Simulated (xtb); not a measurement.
# CH6NOPSi (SMILES C=N[SiH](O)P): GFN-FF

What is the energy change on altering one bond length of CH6NOPSi at GFN-FF? 

The calculation is run with xtb 6.7.1.

2 further runs of the same task are left out: 2 set aside as unsound or not needed.

## Step 1: The structure to begin with

CH6NOPSi has 11 atoms, charge 0, and is taken as a singlet. As SMILES, `C=N[SiH](O)P`. Geometry: relaxed at GFN2-xTB. This is one conformer, not always the lowest.

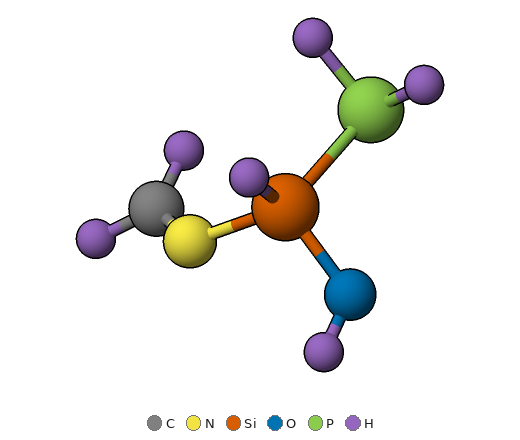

The structure, seen from a chosen angle (carbon grey, nitrogen yellow, silicon orange, oxygen blue, phosphorus green, hydrogen purple).

## Step 2: Energy and forces at GFN-FF

The input, .CHRG:

```
0
```

The input, .UHF:

```
0
```

The input, start.xyz:

```xyz
11

C     -1.05239000     0.85646000     1.53329000
N     -0.35627000    -0.15580000     1.32237000
Si     0.53402000    -0.59397000    -0.10620000
O      0.07056000    -2.09002000    -0.53368000
P     -0.00089000     0.65095000    -1.89073000
H     -1.20992000     1.66122000     0.80495000
H     -1.55062000     0.97375000     2.49200000
H      1.92539000    -0.57190000     0.34753000
H     -0.10753000    -2.73684000     0.14492000
H      1.06288000     0.23533000    -2.66885000
H      0.68478000     1.77083000    -1.44559000
```

The run is started by

```sh
$ xtb start.xyz --grad --gff > xtb.out
```

Output:

```text
* xtb version 6.7.1
[...]
         ::                     SUMMARY                     ::
         :::::::::::::::::::::::::::::::::::::::::::::::::::::
         :: total energy              -1.413408657451 Eh    ::
         :: gradient norm              0.049657781616 Eh/a0 ::
         ::.................................................::
         :: bond energy               -1.408717865886 Eh    ::
         :: angle energy               0.015814781493 Eh    ::
         :: torsion energy             0.000409765057 Eh    ::
         :: repulsion energy           0.076840598852 Eh    ::
         :: electrostat energy        -0.092248888056 Eh    ::
         :: dispersion energy         -0.005797294947 Eh    ::
         :: HB energy                 -0.000006245988 Eh    ::
         :: XB energy                  0.000000000000 Eh    ::
         :: bonded atm energy          0.000296492025 Eh    ::
         :: external energy            0.000000000000 Eh    ::
         :: add. restraining           0.000000000000 Eh    ::
         :: total charge               0.000000000000 e     ::
[...]
molecular dipole:
                 x           y           z       tot (Debye)
 q only:        0.208       0.581      -0.073       1.580
           -------------------------------------------------
          | TOTAL ENERGY               -1.413408657451 Eh   |
          | GRADIENT NORM               0.049657781616 Eh/α |
           -------------------------------------------------
########################################################################
[WARNING] Runtime exception occurred
-1- gfnff_setup: Could not read topology file.
########################################################################
[...]
```

Standard error:

```text
normal termination of xtb
```

Run time: 0.021 s. Hardware: 1 thread of AMD EPYC 9R45 (Zen 5), shared host.

## Step 3: The distorted shape, same level

The input, mol.sdf:

```

     RDKit          3D

 11 10  0  0  0  0  0  0  0  0999 V2000
   -1.2238    0.5765    1.4220 C   0  0  0  0  0  0  0  0  0  0  0  0
   -0.5277   -0.4357    1.2111 N   0  0  0  0  0  0  0  0  0  0  0  0
    0.3626   -0.8739   -0.2175 Si  0  0  1  0  0  4  0  0  0  0  0  0
   -0.1008   -2.3700   -0.6450 O   0  0  0  0  0  0  0  0  0  0  0  0
   -0.1723    0.3710   -2.0020 P   0  0  0  0  0  0  0  0  0  0  0  0
   -1.3813    1.3813    0.6937 H   0  0  0  0  0  0  0  0  0  0  0  0
   -1.7220    0.6938    2.3807 H   0  0  0  0  0  0  0  0  0  0  0  0
    1.7540   -0.8518    0.2363 H   0  0  0  0  0  0  0  0  0  0  0  0
   -0.2789   -3.0168    0.0336 H   0  0  0  0  0  0  0  0  0  0  0  0
    0.8915   -0.0446   -2.7801 H   0  0  0  0  0  0  0  0  0  0  0  0
    0.6848    1.7708   -1.4456 H   0  0  0  0  0  0  0  0  0  0  0  0
  2  1  2  0
  3  2  1  0
  4  3  1  0
  5  3  1  0
  6  1  1  0
  7  1  1  0
  3  8  1  1
  9  4  1  0
 10  5  1  0
 11  5  1  0
M  END
$$$$
```

The run is started by

```sh
$ xtb mol.sdf --gfnff --grad --norestart --pop > mol.out 2> xtb.err
```

Output:

```text
* xtb version 6.7.1
[...]
         ::                     SUMMARY                     ::
         :::::::::::::::::::::::::::::::::::::::::::::::::::::
         :: total energy              -1.386819139292 Eh    ::
         :: gradient norm              0.111627384528 Eh/a0 ::
         ::.................................................::
         :: bond energy               -1.377882750288 Eh    ::
         :: angle energy               0.014898168573 Eh    ::
         :: torsion energy             0.000406593795 Eh    ::
         :: repulsion energy           0.073543511853 Eh    ::
         :: electrostat energy        -0.092266960050 Eh    ::
         :: dispersion energy         -0.005813773384 Eh    ::
         :: HB energy                 -0.000006909087 Eh    ::
         :: XB energy                  0.000000000000 Eh    ::
         :: bonded atm energy          0.000302979295 Eh    ::
         :: external energy            0.000000000000 Eh    ::
         :: add. restraining           0.000000000000 Eh    ::
         :: total charge              -0.000000000000 e     ::
[...]
molecular dipole:
                 x           y           z       tot (Debye)
 q only:        0.214       0.594      -0.076       1.616
           -------------------------------------------------
          | TOTAL ENERGY               -1.386819139292 Eh   |
          | GRADIENT NORM               0.111627384528 Eh/α |
           -------------------------------------------------
[...]
```

Standard error:

```text
normal termination of xtb
```

It took 0.021 s on 1 thread of AMD EPYC 9R45 (Zen 5), shared host.

## Step 4: What came out

Level: GFN-FF.

```
                                                          quantity          value
                       first shape: steric energy (arbitrary zero)    -1.41341 Eh
                  first shape: dipole moment (from atomic charges)         1.58 D
                                    first shape: dispersion energy  -15.22 kJ/mol
                             first shape: largest force on an atom     1.405 eV/Å
                   distorted shape: steric energy (arbitrary zero)    -1.38682 Eh
              distorted shape: dipole moment (from atomic charges)         1.62 D
                                distorted shape: dispersion energy  -15.26 kJ/mol
                         distorted shape: largest force on an atom     3.675 eV/Å
energy change with the P5–H11 bond stretched from 1.387 to 1.733 Å       0.724 eV
```

In words: With the P5–H11 bond stretched from 1.387 to 1.733 Å the energy rises by 0.72 eV (69.8 kJ/mol). The first shape isn't relaxed at this level, so the change isn't measured from a minimum. The largest force (first shape) is 1.40 eV/Å: the shape isn't a stationary point for this species at this level.
